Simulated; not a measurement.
# Calculations on ZrNH4OCl3

**1. Relaxation**

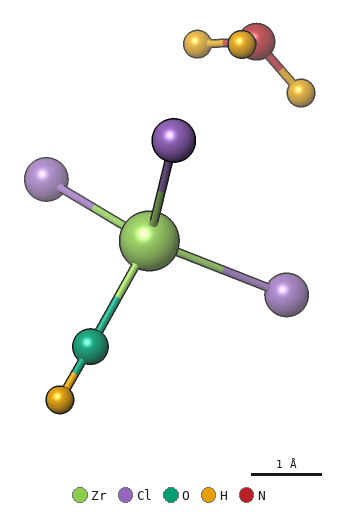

This is the input geometry for a relaxation of ZrNH4OCl3. A ball-and-stick model, seen from a free direction.

The run was meant to prepare an end point of a later path (reaction) calculation, from a guessed geometry; whether the relaxed structure still is that end point isn't judged here.

These are results of RKS PBE0-D4/def2-SVP, not measurements.

The input:
```yaml
crystal:
  periodic: [false, false, false]
  atoms:
    - { symbol: Zr, position_ang: [-0.066671, -0.136075, 0.156131] }
    - { symbol: Cl, position_ang: [-0.175954, -0.152138, 2.629881] }
    - { symbol: Cl, position_ang: [2.090595, -0.438301, -0.713765] }
    - { symbol: Cl, position_ang: [-1.168448, 1.678939, -0.84037] }
    - { symbol: O, position_ang: [-1.029696, -1.64792, -0.371837] }
    - { symbol: H, position_ang: [-1.534434, -2.427386, -0.613522] }
    - { symbol: "N", position_ang: [1.628727, 2.548754, 1.376696] }
    - { symbol: H, position_ang: [2.321344, 2.027014, 0.848048] }
    - { symbol: H, position_ang: [0.923005, 2.94579, 0.763842] }
    - { symbol: H, position_ang: [1.197831, 1.959423, 2.110096] }
basis:
  gaussian: { orbitals: def2-SVP }
hamiltonian:
  xc: pbe0
  dispersion: d4
relax:
  f_tol: 0.03
  max_steps: 50
```

Run as
```bash
dft run input.yaml --threads 4 --pin off --max-ram 5120MiB --backend cpu --events-out ev --progress --plain --runs-dir out
```

Question: Where does the relaxation end?

Answer: N7 moves most after the best rigid fit: 0.70 Å. By element the largest moves are N 0.70 Å, Zr 0.26 Å, H 0.24 Å, O 0.23 Å, Cl 0.13 Å. Near-neighbour distances that change, for instance: Zr1–N7 3.402 → 2.447 Å, Zr1–H8 3.295 → 2.973 Å, Zr1–H9 3.293 → 2.973 Å, Zr1–H10 3.132 → 2.973 Å. New bonds form, among them: Zr1–N7 (3.40 → 2.45 Å). Bond angles that change, for instance: Cl2–Zr1–O5 104.7° → 99.1°, Cl3–Zr1–Cl4 112.0° → 117.6°, H8–N7–H9 111.1° → 107.7°. The energy falls by 1.046 eV in 8 geometry steps. Largest force component: 1.4 eV/Å at the start, 0.028 eV/Å at the end.

History of the run:

```json
{"step": "0", "E − E(0), eV": "0.0000", "largest force component, eV/Å": "1.4037"}
{"step": "1", "E − E(0), eV": "-0.0974", "largest force component, eV/Å": "1.2920"}
{"step": "2", "E − E(0), eV": "-0.1553", "largest force component, eV/Å": "0.9850"}
{"step": "3", "E − E(0), eV": "-0.1729", "largest force component, eV/Å": "1.3151"}
{"step": "4", "E − E(0), eV": "-0.5413", "largest force component, eV/Å": "1.4657"}
{"step": "5", "E − E(0), eV": "-0.9145", "largest force component, eV/Å": "0.8612"}
{"step": "6", "E − E(0), eV": "-1.0108", "largest force component, eV/Å": "1.2140"}
{"step": "7", "E − E(0), eV": "-1.0451", "largest force component, eV/Å": "0.0891"}
{"step": "8", "E − E(0), eV": "-1.0461", "largest force component, eV/Å": "0.0277"}
```

Final geometry:

```xyz
10

Zr    0.0492    0.0531    0.3004
Cl   -0.2358   -0.2369    2.6474
Cl    2.1843   -0.4615   -0.6217
Cl   -1.2280    1.7603   -0.7618
O    -0.9107   -1.4583   -0.3055
H    -1.3986   -2.2242   -0.6109
N     1.2908    2.0097    1.0855
H     2.2662    1.9726    0.7870
H     0.8880    2.8737    0.7206
H     1.2809    2.0696    2.1043
```

After the run, drawn alike:

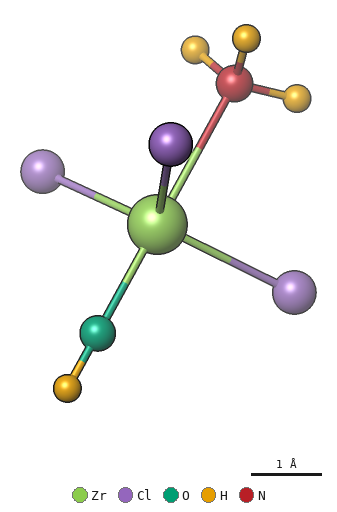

Limits of the set-up: the start holds two separate molecules, 2.6 Å apart at their closest, whose relative position is a soft coordinate.

**2. Relaxation**

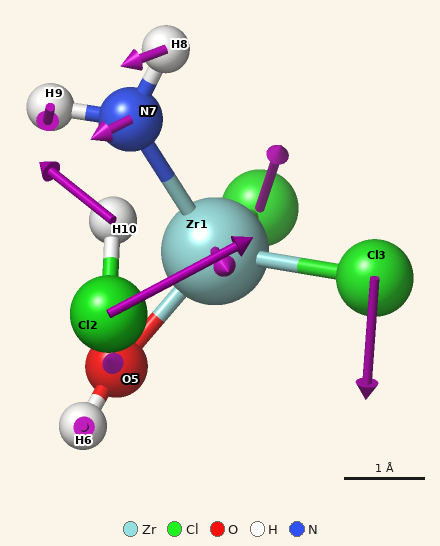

This is a relaxation of ZrNH$_{4}$OCl$_{3}$. The starting structure is drawn; purple arrows show the displacements, at their true length. The two geometries are superimposed by the best rigid fit.

Style: ball-and-stick. Shown from a free direction.

The run was meant to prepare an end point of a later path (reaction) calculation, from a guessed geometry; whether the relaxed structure still is that end point isn't judged here.

All numbers below come from an electronic-structure code, RKS PBE0-D4/def2-SVP.

Input file:
```yaml
crystal:
  periodic: [false, false, false]
  atoms:
    - { symbol: Zr, position_ang: [0.277086, 0.531057, -0.539023] }
    - { symbol: Cl, position_ang: [0.968766, -0.943022, 2.80693] }
    - { symbol: Cl, position_ang: [2.128356, -0.835072, -1.02779] }
    - { symbol: Cl, position_ang: [-0.371874, 1.61877, -2.519594] }
    - { symbol: O, position_ang: [-1.245151, -0.322071, 0.198185] }
    - { symbol: H, position_ang: [-1.631185, -0.994586, 0.760941] }
    - { symbol: "N", position_ang: [0.882052, 1.995318, 0.916639] }
    - { symbol: H, position_ang: [1.749764, 2.524464, 0.862897] }
    - { symbol: H, position_ang: [0.23658, 2.48726, 1.530815] }
    - { symbol: H, position_ang: [1.191906, 0.295983, 2.355202] }
basis:
  gaussian: { orbitals: def2-SVP }
hamiltonian:
  xc: pbe0
  dispersion: d4
relax:
  f_tol: 0.03
  max_steps: 50
```

Command:
```bash
dft run input.yaml --threads 4 --pin off --max-ram 5120MiB --backend cpu --events-out ev --progress --plain --runs-dir out
```

**Atoms of which element are displaced furthest, and by how much?**

Chlorine: up to 2.07 Å, against 1.48 Å for hydrogen.

**What happened in the run?**

Cl2 moves most after the best rigid fit: 2.07 Å. By element the largest moves are Cl 2.07 Å, H 1.48 Å, Zr 0.83 Å, N 0.60 Å, O 0.38 Å. Some distances before and after: Cl2–H10 1.338 → 3.101 Å, Zr1–Cl2 3.721 → 2.383 Å, N7–H10 2.248 → 1.021 Å, Zr1–N7 2.152 → 2.417 Å. New bonds form, among them: N7–H10 (2.25 → 1.02 Å), Zr1–Cl2 (3.72 → 2.38 Å). Bonds break, among them: Cl2–H10 (1.34 → 3.10 Å). Among the angles between lasting bonds that change: Cl3–Zr1–N7 108.3° → 179.3°, Cl4–Zr1–N7 109.4° → 80.5°, O5–Zr1–N7 105.6° → 81.6°. Over 27 geometry steps the energy falls by 192.6 kJ/mol. The largest force component goes from 1.5 to 0.0051 eV/Å. The run took 3.6 min on 4 threads of Intel(R) Xeon(R) Processor @ 2.50GHz (Skylake/Cascade Lake), with other jobs on the host, peak memory 0.4 GiB.

Limits of the set-up: the start holds two separate molecules, 2.2 Å apart at their closest, whose relative position is a soft coordinate.

**3. Path**

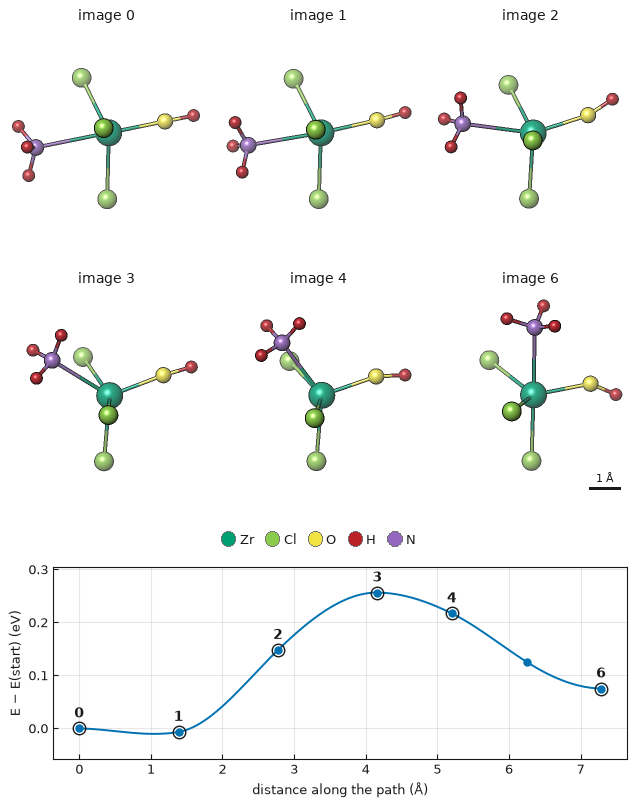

A search for the minimum-energy path of ZrNH4OCl3 by the nudged elastic band. Images are numbered from 0 (start) to 6 (end). A ball-and-stick model, seen from a free direction.

Theory: RKS PBE0-D4/def2-SVP. Settings: 5 movable images; climbing image; force threshold 0.05 eV/Å; iteration limit 60; starting path through a guess of the saddle point.

**What happens along the path, and what is the barrier?**

Forward barrier 0.256 eV, backward barrier 0.181 eV, with image 3 at the top; the reaction energy is +0.075 eV. Image 1 lies below both ends, at −0.007 eV, which points to an intermediate minimum that so few images don't resolve. No bond forms or breaks between the ends. Among the angles between lasting bonds that change up to the highest image: O–Zr–N 180.0° → 125.0°, Cl–Zr–N 80.9° → 122.1°. The band converged in 41 iterations. The largest component of the band force went from 11 to 0.037 eV/Å. The climbing image converged on the top of the path. Its vibrational analysis gives one imaginary mode (48i cm⁻¹), as a transition state must have.

The run took 25 min on 4 threads of Intel(R) Xeon(R) Processor @ 2.50GHz (Skylake/Cascade Lake), with other jobs on the host, peak memory 0.43 GiB.
